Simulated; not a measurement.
# 3-layer 1T-CrSe2 (AA) in a perpendicular field, part 2 of 4

Aim: how the 3-layer 1T-CrSe2 (AA) screens a field along its normal, and what the field does to its bands. A positive field points along +c.

Plane-wave DFT, PBE+U-D3(BJ), built-in PAW.

So far: Starting point; Relaxation.

## Step 2: Relaxation (continued)

Site moment by atom:

```tsv
atom	site moment (μB)
Se1	-0.23
Cr2	2.79
Se3	-0.24
Se4	-0.23
Cr5	2.76
Se6	-0.23
Se7	-0.24
Cr8	2.79
Se9	-0.23
```

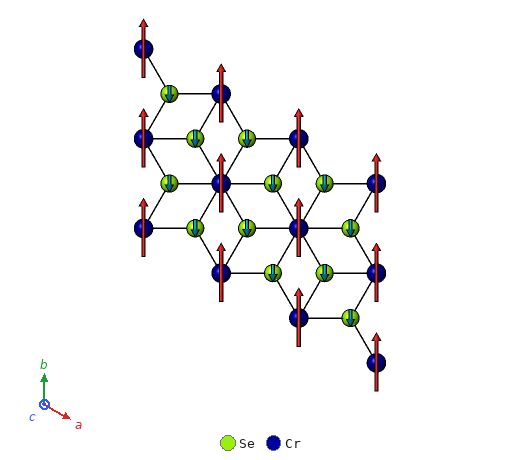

Site moment as arrows, the longest 2.79 μB. Up and down stand for the sign. Arrows give size and sign along the axis of quantisation, drawn up and down the page. Each arrow also spans its atom, so small moments look longer than they are. The two directions have two colours. 3×2×1 cells are drawn. Some periodic images of atoms are drawn too.

The lattice constant a goes from 3.210 to 3.497 Å.

## Step 3: Single point, field 0

A sawtooth potential applies the field, turning back in the middle of the vacuum. With the dipole correction the typed value is the field outside the slab. The induced dipole is small, so the SCF threshold is tight.

The cell differs from the one that the last finished run ended in (c 63.006 → 32.108 Å).

Contents of input.yaml:

```yaml
crystal:
  lattice:
    - [3.4971918744, 0.0, 0.0]
    - [-1.7485959372, 3.0286570052, 0.0]
    - [0.0, 0.0, 32.1076195103]
  atoms:
    - { symbol: Se, position: [0.6666666667, 0.3333333333, 0.2803072958], spin: -0.23 }
    - { symbol: Cr, position: [0.0, 0.0, 0.3268317832], spin: 2.79 }
    - { symbol: Se, position: [0.3333333333, 0.6666666667, 0.3727183839], spin: -0.24 }
    - { symbol: Se, position: [0.6666666667, 0.3333333333, 0.4542553299], spin: -0.23 }
    - { symbol: Cr, position: [0.0, 0.0, 0.5], spin: 2.76 }
    - { symbol: Se, position: [0.3333333333, 0.6666666667, 0.5457446701], spin: -0.23 }
    - { symbol: Se, position: [0.6666666667, 0.3333333333, 0.6272816161], spin: -0.24 }
    - { symbol: Cr, position: [0.0, 0.0, 0.6731682168], spin: 2.79 }
    - { symbol: Se, position: [0.3333333333, 0.6666666667, 0.7196927042], spin: -0.23 }
magnetization:
  spin_polarized: true
kpoints:
  mp_grid: { grid: [18, 18, 1] }
  band_path:
    path: [[0, 0, 0], [0.5, 0, 0], [0.33333333, 0.33333333, 0], [0, 0, 0]]
    npoints: 16
hamiltonian:
  xc: pbe
  dispersion: d3bj
  hubbard: { sites: [{ species: Cr, l: d, u_eff: 2.0 }] }
scf:
  occupations: { method: fermi_dirac, width: 0.05 }
  convergence: { dr2_threshold: 1.0e-10 }
efield:
  axis: 3
  dipole_correction: true
  ramp_position: 0.97
  ramp_width: 0.06
  amplitude: 0
output:
  dos: { projected: true, e_range: [-6, 5] }
  bader: true
  write_potential: true
  write_density: true
  volumetric_format: npy
  elf: true
```

Run with:

```console
$ dft run input.yaml --threads 8 --pin off --max-ram 12288MiB --backend cpu --events-out ev --progress --plain --runs-dir out
```

Numbers of over 12 decimals in the logs are rounded to 6 here.

Log:

```text
[...]
Crystal: 9 atoms, lattice volume = 340.077 Å³
Basis set: ecut = 420 eV, 6617 PW (Γ)
Bands: 89, of which v1, the nominal top of the filled ones, is band 69 counted from 1 (68 counted from 0)
Symmetry: 6 space group operations
k-points: 37 of 324 (time reversal used)
[...]
Starting moments: Σ|m| = 9.74 μB on 9 of 9 sites
[...]
SCF iter   1: F=—  HF=-42955.864062 eV  |F-HF|=—  |Δ(HF+E_count)|=         —  Δρ=8.36e-2 (↑8.36e-2 ↓3.57e-2)  dr2=5.52e1  dr2_m=3.29e0  M=6.000 μB ∫|m|=7.740 μB  β_m=0.30  ethr=3.10e-3  p=0.000 e·Å  D=2.75e-13 V/Å  ΔV_dip=-0.00 eV  dr2_dipole=3.09e-7  V_vac-E_F(+/−)=4.98/4.98 eV  ⟨swp⟩=7.8  Hψ=26901  notcnv=0  defer=77
efield: sawtooth ramp at fractional position 0.9700 (set: `efield.ramp_position`, or a place that a band, a saddle search or an elastic batch's reference lends), width 0.0600; the density the first Hamiltonian is built on has a dipole p = 0.000 e·Å; the dipole correction subtracts the counter field D = 2.75e-13 V/Å, which shifts the + side's vacuum level by -0.00 eV against the − side's; the planar-averaged density in the ramp window peaks in size at 7.0e-6 e/Å³
[...]
SCF iter   2: F=—  HF=-42950.384582 eV  |F-HF|=—  |Δ(HF+E_count)|=    5.48e0  Δρ=2.74e-2 (↑2.74e-2 ↓1.69e-2)  dr2=3.62e0  dr2_m=8.99e-1  M=7.379 μB ∫|m|=10.781 μB  β_m=1.00  ethr=3.10e-3  p=-0.000 e·Å  D=-3.66e-7 V/Å  ΔV_dip=0.00 eV  dr2_dipole=1.05e-8  V_vac-E_F(+/−)=6.52/6.52 eV  ⟨swp⟩=3.1  Hψ=14405  notcnv=0  defer=795  κ⁻¹=1.0e0(r=1)
[...]
SCF iter   5: F=—  HF=-42958.123293 eV  |F-HF|=—  |Δ(HF+E_count)|=    7.29e0  Δρ=7.54e-2 (↑7.54e-2 ↓6.78e-2)  dr2=5.60e2  dr2_m=2.04e0  M=5.585 μB ∫|m|=8.466 μB  β_m=1.20  ethr=2.15e-3  p=0.001 e·Å  D=3.98e-4 V/Å  ΔV_dip=-0.01 eV  dr2_dipole=1.76e-2  V_vac-E_F(+/−)=7.60/7.61 eV  ⟨swp⟩=3.6  Hψ=12384  notcnv=0  defer=824  κ⁻¹=1.0e0(r=1)
density mixer auto → broyden: no gap read (density of states about μ 1.88 of a free-electron gas's, 88 screened modes)
SCF iter   6: F=—  HF=-42950.918730 eV  |F-HF|=—  |Δ(HF+E_count)|=    7.20e0  Δρ=7.47e-3 (↑7.47e-3 ↓5.71e-3)  dr2=9.68e-1  dr2_m=4.79e-2  M=7.162 μB ∫|m|=11.382 μB  β_m=1.20  ethr=2.15e-3  p=-0.004 e·Å  D=-2.28e-3 V/Å  ΔV_dip=0.07 eV  dr2_dipole=8.28e-2  V_vac-E_F(+/−)=5.92/5.84 eV  ⟨swp⟩=2.9  Hψ=9344  notcnv=0  defer=722  κ⁻¹=3.0e-4(r=2)
[...]
SCF iter  34: F=-42951.080066 eV  HF=-42951.080066 eV  |F-HF|=4.37e-11  |Δ(HF+E_count)|=  2.91e-11  Δρ=5.83e-8 (↑5.83e-8 ↓2.98e-8)  dr2=3.87e-11  dr2_m=1.58e-12  M=7.251 μB ∫|m|=11.325 μB  ethr=1.00e-12  p=0.000 e·Å  D=6.34e-8 V/Å  ΔV_dip=-0.00 eV  dr2_dipole=9.45e-13  V_vac-E_F(+/−)=5.86/5.86 eV  ⟨swp⟩=13.1  Hψ=23762  notcnv=0
[...]
SCF 1 converged in 34 iterations: F = -42951.080066 eV  dr2 = 3.87e-11
[...]
this state was not tested for a lower state beside it, because the mixer in use, unlike msr1, does not test its closes by its own steps (another_mixer; see scf.mixing.algorithm and scf.lower_state_search)
NSCF: frozen V_eff on 49 k-points
efield: sawtooth ramp at fractional position 0.9700 (kept from the solve that this one continues, or follows in the run), width 0.0600; the density the first Hamiltonian is built on has a dipole p = 0.000 e·Å; the dipole correction subtracts the counter field D = 6.34e-8 V/Å, which shifts the + side's vacuum level by -0.00 eV against the − side's; the planar-averaged density in the ramp window peaks in size at 6.7e-6 e/Å³
SCF converged after 34 iterations
Magnetization: 7.2506 μB (72.6253 up, 65.3747 down)
Absolute magnetization: 11.2325 μB (∫|ρ↑−ρ↓|, with the PAW one-centre terms)
[...]
Per-site moments (μB) at R_I (Å): [(-0.235402, 1.036040), (2.788228, 1.031038), (-0.244854, 1.031038), (-0.229878, 1.029931), (2.762426, 1.029931), (-0.229878, 1.029931), (-0.244854, 1.031038), (2.788229, 1.031038), (-0.235402, 1.036040)]
Free energy (F): -42951.080066 eV
[...]
Internal energy: -42951.041777 eV  (E = F + TS)
E sigma→0 (E₀):  -42951.060921 eV
Entropy (-TS):   -0.038289 eV (-4.254 meV/atom)
Fermi energy:    2.551971 eV
Dipole field:    D = -0.000001 V/Å  (p = -0.000002 e·Å, saw-weighted, corrected)
Work function:   Φ+ = 5.8592 eV   Φ− = 5.8591 eV
Levels:          The Fermi level and band energies are counted from a zero that moves with the ramp; work functions are not
[...]
--- Band table (eV; the first three rows and the last of 74) ---
  k-point 0 ↑: bands = [... 65 lower, 1.6033, 1.6064, 2.7002, 3.3299, 3.3299, 3.5523, 3.5910, 3.5910, ... 16 higher]
  k-point 1 ↑: bands = [... 65 lower, 1.5976, 1.6109, 2.4935, 3.1855, 3.3064, 3.4452, 3.4981, 3.5709, ... 16 higher]
  k-point 2 ↑: bands = [... 65 lower, 1.5276, 1.6281, 2.2153, 2.7623, 3.0696, 3.2282, 3.5017, 3.5486, ... 16 higher]
  k-point 36 ↓: bands = [... 65 lower, 1.2706, 5.6688, 5.8084, 5.8084, 5.8278, 5.8296, 5.8540, 5.8540, ... 16 higher]
Occupation matrices written to <dir>
--- Bader charges: 9 sites ---
  site symbol  charge [e]  shift [e]    m [muB]
     0     Se     -0.5522     0.0007    -0.2869
     1     Cr      1.0924     0.0014     2.9853
     2     Se     -0.5460     0.0007    -0.2852
     3     Se     -0.5335     0.0007    -0.2658
     4     Cr      1.0785     0.0015     2.9560
     5     Se     -0.5335     0.0007    -0.2658
     6     Se     -0.5460     0.0007    -0.2852
     7     Cr      1.0924     0.0014     2.9853
     8     Se     -0.5522     0.0007    -0.2869
  estimated error of the sums over rays = 6.9e-4 e
```

It took 39 s on 8 threads of AMD EPYC 9B45 (Zen 5), shared host; peak memory 3.5 GiB.

Reading the cycles: dr2 is the Hartree energy of the density residual (eV), the measure of convergence; HF is the Harris–Foulkes estimate of the energy, which meets the free energy F at convergence.

This step gave:

* energy at zero smearing: -42951.0609 eV
* total moment: 7.251 μB
* work function, upper face: 5.859 eV
* dipole along the normal: -1.77e-6 e·Å

Running mean over a fixed 2.5 Å (it still follows the layers) of the planar mean; the ramp of the sawtooth is left out. The electron's electrostatic potential energy less the Fermi level by z:

```tsv
z (Å)	electron's electrostatic potential energy less the Fermi level (eV)
4	5.86
6	5.82
8	1.83
10	-5.37
12	-2.54
14	-0.684
16	-5.78
18	-0.946
20	-2.09
22	-5.46
24	1.42
26	5.81
28	5.86
```

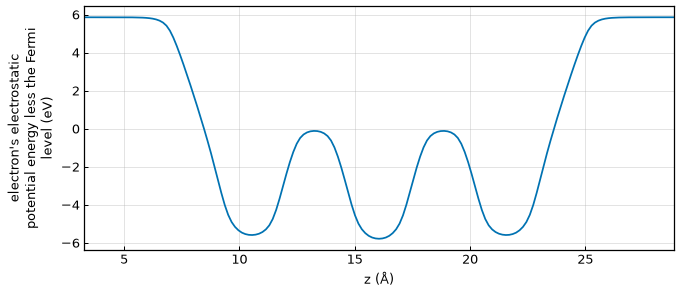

Electron's electrostatic potential energy less the Fermi level, plotted against z.

The density of states has structure finer than the step of the table below, so its rows give means over 0.5 eV, whole bins alone (the curve runs from -6 to 1.99 eV). Peaks (eV: height): total -4.40: 16.0, -2.55: 16.5, -1.95: 14.1, -1.56: 14.2, -1.34: 15.3, -1.15: 13.8, -1.04: 14.1; up -4.40: 12.3, -2.55: 14.5, -2.36: 8.84, -2.06: 9.17, -1.95: 9.67, -1.15: 9.18, -0.79: 8.86; down -3.16: 5.76, -2.17: 7.00, -1.81: 9.18, -1.56: 7.37, -1.48: 7.26, -1.31: 8.15, -1.04: 6.06.

Table of density of states by energy, zero at the Fermi level; means over each step; values in states/eV a cell:

```tsv
energy (eV)	total	up	down
-5.5	0.387	0.387	0
-5.0	2.78	2.07	0.719
-4.5	6.58	3.69	2.89
-4.0	6.75	3.31	3.44
-3.5	6.11	3.49	2.62
-3.0	7.22	4.45	2.78
-2.5	10.2	7.20	2.99
-2.0	10.8	5.76	5.07
-1.5	12.4	5.73	6.66
-1.0	11.1	6.54	4.60
-0.5	6.84	4.47	2.37
0.0	4.58	3.29	1.29
0.5	2.75	2.06	0.689
1.0	1.25	1.24	0.0170
1.5	1.03	1.03	0
```

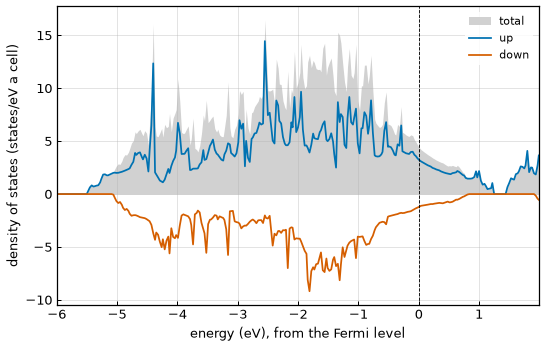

Density of states, plotted against energy. Down spins are drawn negative.

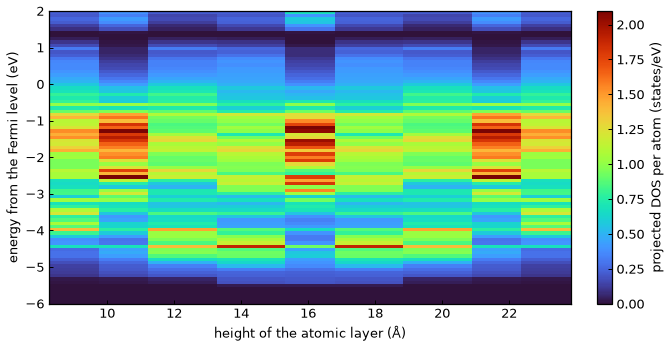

Projected DOS per atom over height of the atomic layer and energy from the Fermi level. Layers: Se Cr Se Se Cr Se Se Cr Se from below.

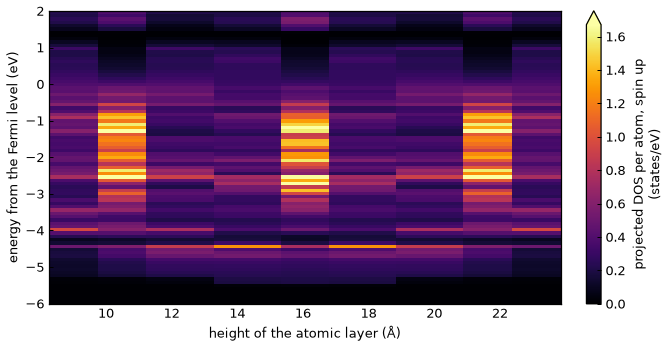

Projected DOS per atom, spin up over height of the atomic layer and energy from the Fermi level. Layers: Se Cr Se Se Cr Se Se Cr Se from below.

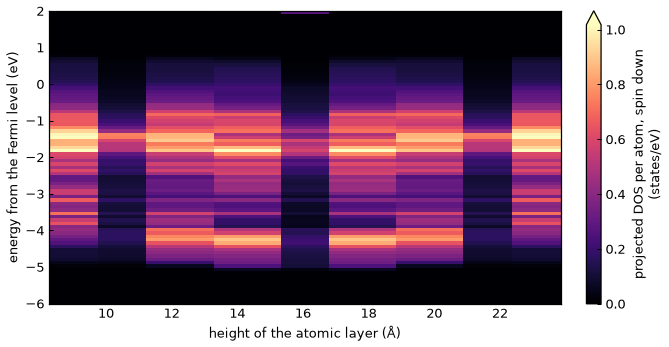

Projected DOS per atom, spin down over height of the atomic layer and energy from the Fermi level. Layers: Se Cr Se Se Cr Se Se Cr Se from below.

Deep bands are left out, so band numbers here count from the lowest band kept and differ from the log's. The electronic bands at the labelled points (eV, zero at the Fermi level; # counts the bands kept):

```tsv
point	up #21	up #22	up #24	up #26	down #13	down #15	down #16	down #18
Γ	0.78	0.78	1.04	1.13	0.49	0.74	0.74	0.82
M	-1.09	-0.86	-0.77	-0.61	-1.43	-1.17	-0.89	-0.77
K	-1.31	-0.79	-0.52	-0.30	-1.96	-1.56	-1.56	-1.28
Γ	0.78	0.78	1.04	1.13	0.49	0.74	0.74	0.82
```

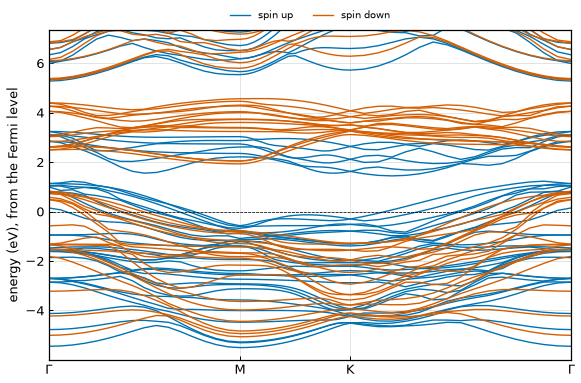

Electronic bands along the path; the two colours are the two spins.

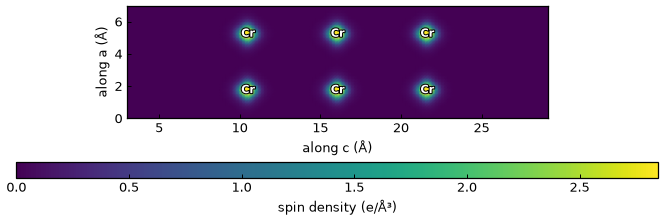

Spin density in the ca plane at fractional y = 0.000, with atoms of Cr within 0.2 Å of it. The map starts off the cell's origin, so that atoms lie inside it. The far vacuum is left out of the map.

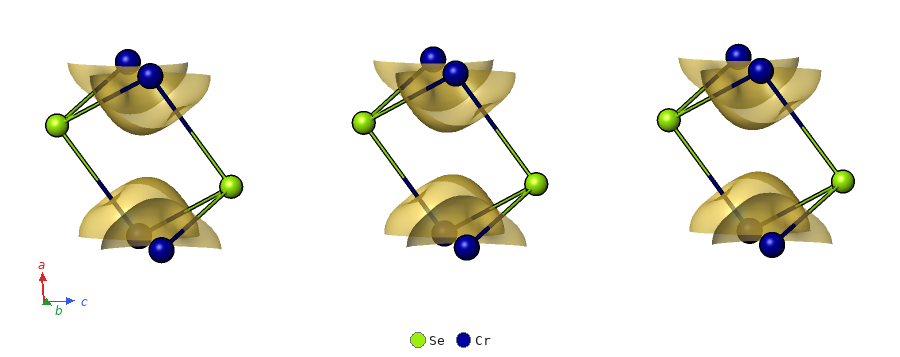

Surface of spin density = 0.12 e/Å³, which holds about 70 % of the integral of its size.

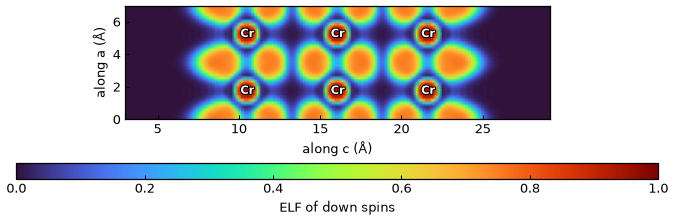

ELF of down spins in the ca plane at fractional y = 0.000, with atoms of Cr within 0.2 Å of it. It is the smooth field of the valence electrons, not physical close to the nuclei. The map starts off the cell's origin, so that atoms lie inside it. The far vacuum is left out of the map.

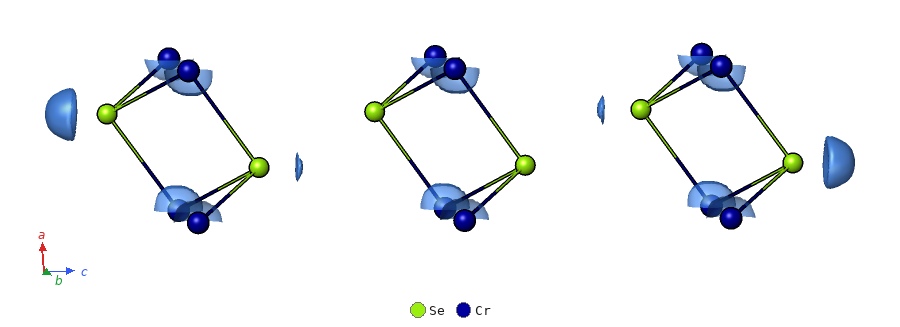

Surface of ELF of down spins = 0.85.

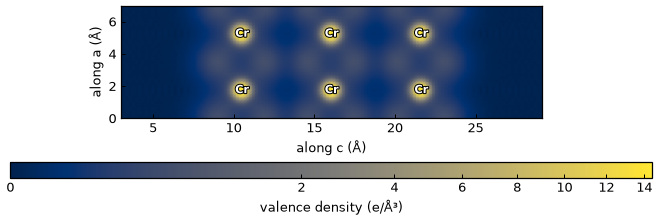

Valence density in the ca plane at fractional y = 0.000, with atoms of Cr within 0.2 Å of it. It is the smooth field of the valence electrons, not physical close to the nuclei. The map starts off the cell's origin, so that atoms lie inside it. The colour scale is stretched toward low values. The far vacuum is left out of the map.

The work function of the upper face is 5.86 eV.

## Step 4: Atoms held, field 0.1 V/Å

Edit input.yaml of step 3 so:

```diff
@@ -32,8 +32,6 @@
   dipole_correction: true
-  ramp_position: 0.97
-  ramp_width: 0.06
-  amplitude: 0
+  ramp_position: 0.9657
+  ramp_width: 0.0685
+  amplitude: 0.1
 output:
-  dos: { projected: true, e_range: [-6, 5] }
-  bader: true
   write_potential: true
@@ -41,2 +39 @@
   volumetric_format: npy
-  elf: true
```

Log:

```text
[...]
Crystal: 9 atoms, lattice volume = 340.077 Å³
Basis set: ecut = 420 eV, 6617 PW (Γ)
Bands: 89, of which v1, the nominal top of the filled ones, is band 69 counted from 1 (68 counted from 0)
Symmetry: 6 space group operations
k-points: 37 of 324 (time reversal used)
[...]
Starting moments: Σ|m| = 9.74 μB on 9 of 9 sites
[...]
k-point 1 ↑: bands = [... 65 lower, 1.5914, 1.6166, 2.4933, 3.1853, 3.3062, 3.4450, 3.4979, 3.5707, ... 16 higher]
  k-point 2 ↑: bands = [... 65 lower, 1.5268, 1.6284, 2.2151, 2.7621, 3.0694, 3.2280, 3.5015, 3.5484, ... 16 higher]
  k-point 36 ↓: bands = [... 65 lower, 1.2729, 5.6686, 5.8082, 5.8082, 5.8275, 5.8294, 5.8536, 5.8541, ... 16 higher]
Occupation matrices written to <dir>
[key lines of the parts left out:]
SCF converged after 35 iterations
Magnetization: 7.2506 μB (72.6253 up, 65.3747 down)
Free energy (F): -42951.084864 eV
Fermi energy:    2.551769 eV
Dipole field:    D = 0.051058 V/Å  (p = 0.095957 e·Å, saw-weighted, corrected)
```

Wall time 35 s (8 threads); peak memory 3.5 GiB; 4.4 min of CPU time.

The dipole is 0.0960 e·Å.

## Step 5: Atoms held, field -0.1 V/Å

Edit input.yaml of step 4 so:

```diff
@@ -34,3 +34,3 @@
   ramp_width: 0.0685
-  amplitude: 0.1
+  amplitude: -0.1
 output:
```

Log:

```text
[...]
Crystal: 9 atoms, lattice volume = 340.077 Å³
Basis set: ecut = 420 eV, 6617 PW (Γ)
Bands: 89, of which v1, the nominal top of the filled ones, is band 69 counted from 1 (68 counted from 0)
Symmetry: 6 space group operations
k-points: 37 of 324 (time reversal used)
[...]
Starting moments: Σ|m| = 9.74 μB on 9 of 9 sites
[...]
k-point 1 ↑: bands = [... 65 lower, 1.5912, 1.6165, 2.4932, 3.1852, 3.3060, 3.4449, 3.4977, 3.5705, ... 16 higher]
  k-point 2 ↑: bands = [... 65 lower, 1.5267, 1.6282, 2.2149, 2.7619, 3.0693, 3.2278, 3.5013, 3.5483, ... 16 higher]
  k-point 36 ↓: bands = [... 65 lower, 1.2728, 5.6684, 5.8080, 5.8081, 5.8274, 5.8293, 5.8534, 5.8540, ... 16 higher]
Occupation matrices written to <dir>
[key lines of the parts left out:]
SCF converged after 35 iterations
Magnetization: 7.2506 μB (72.6253 up, 65.3747 down)
Free energy (F): -42951.084864 eV
Fermi energy:    2.551612 eV
Dipole field:    D = -0.051058 V/Å  (p = -0.095957 e·Å, saw-weighted, corrected)
```

Run time: 42 s. Hardware: 8 threads; peak memory 3.5 GiB.

The dipole is -0.0960 e·Å.

## Step 6: Single point, field 0.2 V/Å

Edit input.yaml of step 5 so:

```diff
@@ -34,3 +34,3 @@
   ramp_width: 0.0685
-  amplitude: -0.1
+  amplitude: 0.2
 output:
```

Log:

```text
[...]
Crystal: 9 atoms, lattice volume = 340.077 Å³
Basis set: ecut = 420 eV, 6617 PW (Γ)
Bands: 89, of which v1, the nominal top of the filled ones, is band 69 counted from 1 (68 counted from 0)
Symmetry: 6 space group operations
k-points: 37 of 324 (time reversal used)
[...]
Starting moments: Σ|m| = 9.74 μB on 9 of 9 sites
[...]
k-point 1 ↑: bands = [... 65 lower, 1.5806, 1.6256, 2.4926, 3.1845, 3.3054, 3.4443, 3.4971, 3.5698, ... 16 higher]
  k-point 2 ↑: bands = [... 65 lower, 1.5242, 1.6290, 2.2144, 2.7612, 3.0687, 3.2272, 3.5006, 3.5476, ... 16 higher]
  k-point 36 ↓: bands = [... 65 lower, 1.2747, 5.6678, 5.8074, 5.8075, 5.8265, 5.8287, 5.8525, 5.8536, ... 16 higher]
Occupation matrices written to <dir>
[key lines of the parts left out:]
SCF converged after 34 iterations
Magnetization: 7.2506 μB (72.6253 up, 65.3747 down)
Free energy (F): -42951.099258 eV
Fermi energy:    2.551001 eV
Dipole field:    D = 0.102121 V/Å  (p = 0.191925 e·Å, saw-weighted, corrected)
```

Elapsed: 35 s, on 8 threads; peak memory 3.5 GiB; 4.5 min of CPU time.

The dipole is 0.192 e·Å.

[end of part 2 of 4]

[Logs are printed without paths, hosts, clocks, repeated set-up lines and the standing remarks that a program may print on its own settings, such as how far it seeks lower states.]

[Hosts, paths, dates, database ids (printed as entryN), source tags and the programs' standing remarks are cut or masked in the printed files.]

[Maps of the electrostatic potential energy from the program leave out the sawtooth potential of an applied field or a dipole correction, so their vacuum need not be flat; planar profiles and work functions include it.]
